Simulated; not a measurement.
# Electron bands of RhI₃ monolayer

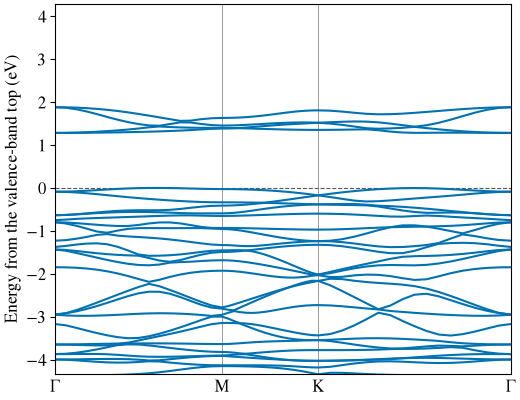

RhI₃ monolayer; a = 6.780 Å in the plane. These bands were computed with PBE (a plane-wave cutoff of 420 eV and 6 × 6 × 1 k-points). Zero is the top of the valence band.

Along this path the valence-band top lies between M and Γ (about 38 % of the way from M) and the conduction-band bottom at Γ. The gap is 1.28 eV, only 5 meV less than the smallest vertical one. Another maximum, between K and Γ (about 50 % of the way from K), lies only 3 meV lower. Another minimum, between K and Γ (about 50 % of the way from K), lies only 2 meV higher. PBE as a rule gives too small a gap, so the measured one is probably larger. Spin–orbit coupling is left out.

Measured cost: 64 s on 4 threads of Arm Neoverse V1, shared host (SCF, bands and DOS, PBE-D3(BJ), RhI3, 8 atoms, k-mesh 6×6×1, cutoff 420 eV).
